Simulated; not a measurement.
**CH6OSSn: rigid scan of one bond length from a Python script**

How does the energy of CH6OSSn change as one bond is stretched? Aim: a rigid scan of one bond length, for CH6OSSn, run from a script. SMILES: O[CH2][SnH2][SH].

Program: the Python package of the program. Level of theory: PBE0/def2-SVP. These are calculated values, not measurements.

### 1 The system

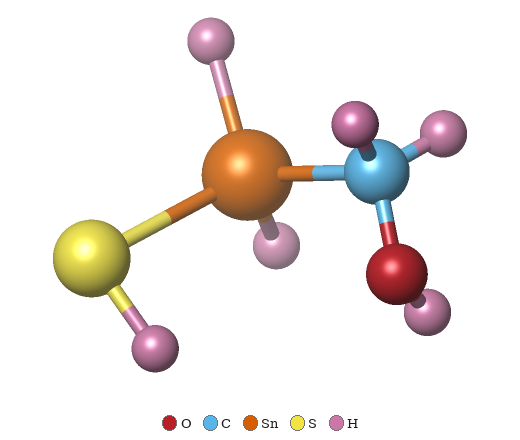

The starting structure, viewed from a chosen angle; oxygen red, carbon blue, tin orange, sulfur yellow, hydrogen pink.

The script holds or builds the structure itself.

### 2 The script

Input file scan_ch6ossn.py:

```python
"""Potential curve of CH6OSSn along one bond."""

import dft as az
from ase import Atoms
import matplotlib.pyplot as plt
import numpy as np

atoms = Atoms(["O", "C", "Sn", "S", "H", "H", "H", "H", "H", "H"], positions=[
    (-0.9394, 1.0434, -1.0768),
    (-0.8464, 0.852, 0.2818),
    (0.4251, -0.821, 0.5971),
    (2.6633, -0.378, -0.4415),
    (-1.4772, 0.2987, -1.4673),
    (-0.3931, 1.7666, 0.7563),
    (-1.8059, 0.6638, 0.7547),
    (-0.2198, -2.2377, -0.1027),
    (0.6884, -1.0429, 2.3726),
    (1.9881, -0.1962, -1.6713),
])
mol = az.Crystal.molecule_from_ase(atoms)

symbols = [site.symbol for site in mol.cartesian_sites]
start = np.array([site.position_ang for site in mol.cartesian_sites])
axis = (start[3] - start[2]) / np.linalg.norm(start[3] - start[2])
moving = [3, 9]
lengths, energies = [2.206, 2.306, 2.407, 2.507, 2.607, 2.707, 2.808, 2.958], []
for length in lengths:
    xyz = start.copy()
    xyz[moving] += (length - np.linalg.norm(start[3] - start[2])) * axis
    point = az.Crystal.molecule()
    for symbol, place in zip(symbols, xyz):
        point = point.atom(symbol, place.tolist())
    base = point.calculation().basis(gaussian="def2-SVP").functional("PBE0")
    rep = base.run(threads=1).report
    energies.append(rep["free_energy_ev"])
    print(f"r = {length:6.3f} A  E = {energies[-1]:.5f} eV  <S^2> = {abs(rep['mean_field']['state']['spin_squared']):.3f}")

# quartic fit about the minimum
fit = np.polynomial.Polynomial.fit(lengths, np.array(energies) - min(energies), 4).convert()
roots = [r.real for r in fit.deriv().roots() if abs(r.imag) < 1e-9 and fit.deriv(2)(r.real) > 0]
r_e = min(roots, key=lambda r: abs(r - lengths[int(np.argmin(energies))]))
print(f"minimum of the fit at {r_e:.4f} A, force constant {fit.deriv(2)(r_e):.2f} eV/A^2")
plt.figure(figsize=(4.5, 3))
plt.plot(lengths, np.array(energies) - min(energies), "o-")
plt.xlabel("bond length (A)")
plt.ylabel("E - E(min) (eV)")
plt.tight_layout()
plt.savefig("scan.png", dpi=100)
```

### 3 Running it

On the command line:

```console
$ python scan_ch6ossn.py
```

Output:

```text
r =  2.206 A  E = -19834.62109 eV  <S^2> = 0.000
r =  2.306 A  E = -19834.92090 eV  <S^2> = 0.000
r =  2.407 A  E = -19835.02705 eV  <S^2> = 0.000
r =  2.507 A  E = -19834.99869 eV  <S^2> = 0.000
r =  2.607 A  E = -19834.88113 eV  <S^2> = 0.000
r =  2.707 A  E = -19834.70551 eV  <S^2> = 0.000
r =  2.808 A  E = -19834.49181 eV  <S^2> = 0.000
r =  2.958 A  E = -19834.14058 eV  <S^2> = 0.000
minimum of the fit at 2.4310 A, force constant 12.24 eV/A^2
```

Wall time 37 s (1 thread of Arm Neoverse V1, shared host); peak memory 0.32 GiB.

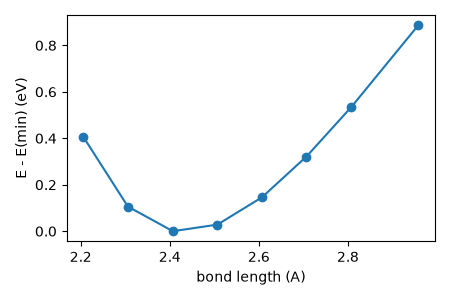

scan.png, as the script drew it.

### 4 Run by run

From the records of these 8 runs:

| run | distance (Å) | energy from run 3 (eV) | SCF cycles | CPU time (s) |
| --- | --- | --- | --- | --- |
| 1 | 2.21 | 0.4060 | 17 | 4.4 |
| 2 | 2.31 | 0.1062 | 17 | 4.3 |
| 3 | 2.41 | 0.0000 | 18 | 4.4 |
| 4 | 2.51 | 0.0284 | 18 | 4.4 |
| 5 | 2.61 | 0.1459 | 18 | 4.5 |
| 6 | 2.71 | 0.3215 | 18 | 4.3 |
| 7 | 2.81 | 0.5352 | 18 | 4.3 |
| 8 | 2.96 | 0.8865 | 18 | 4.4 |

### 5 Outcome

| quantity | value |
| --- | --- |
| bond length at the fit's minimum | 2.4310 Å |
| runs compared | 8 |
| range of energy | 0.886 eV |
| lowest point, distance (Å) | 2.41 |

**Reading.** The curve has its lowest point inside the range, at 2.41. The ends stand 0.406 and 0.886 eV above it. The distance scanned is the script's pair 2, 3. The rest of the molecule is held rigid at a force-field or estimated start geometry, and the basis set is modest; single-reference methods fail as a bond breaks. def2 sets replace the cores of elements past krypton by effective core potentials. The orbitals are restricted, so S² is zero by construction.
